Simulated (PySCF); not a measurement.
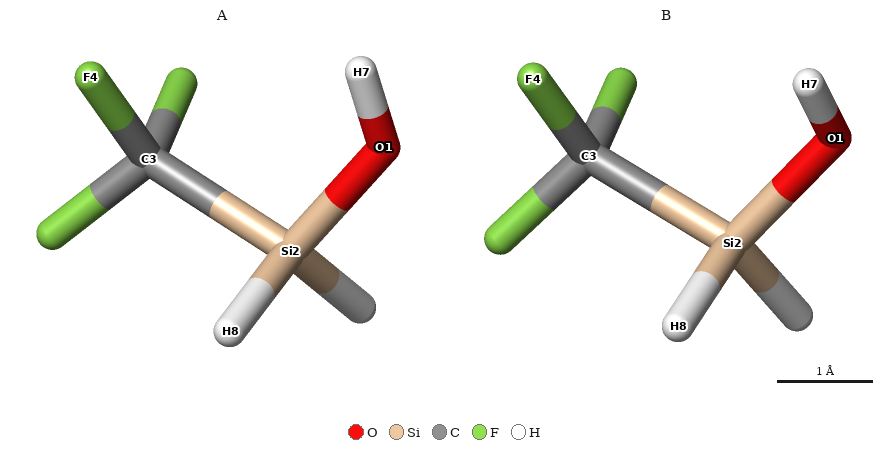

Two geometries of CH3F3OSi, drawn at one scale. One is the start of a relaxation, the other its converged end. Style: stick. Shown at a tilt.

All numbers below come from PBE0-D3(BJ)/def2-SVP geometry optimisation, gas phase (PySCF 2.14.0, density-fitted response routines). 

Question: Which one is relaxed?

Answer: Structure B is the relaxed one. The start comes from GFN2-xTB. Its atoms were then displaced at random by about 0.01 Å. After 10 geometry steps the energy has fallen by 24.5 kJ/mol. The largest move after the best rigid fit is that of an H atom, 0.22 Å. Largest moves by element: H 0.22 Å, O 0.13 Å, Si 0.09 Å, C 0.07 Å, F 0.07 Å. Near-neighbour distances that change, for instance: O–Si 1.582 → 1.656 Å, H–Si 1.448 → 1.482 Å, C–F 1.378 → 1.347 Å, H–Si 1.462 → 1.491 Å. Among the angles between lasting bonds that change: Si–O–H 126.8° → 117.9°, H–Si–H 120.2° → 112.7°, Si–C–F 114.7° → 111.3°. Among other motions, groups turn about O–Si by about 20°. The run took 70 s on 1 thread of Arm Neoverse N1, on a shared host.
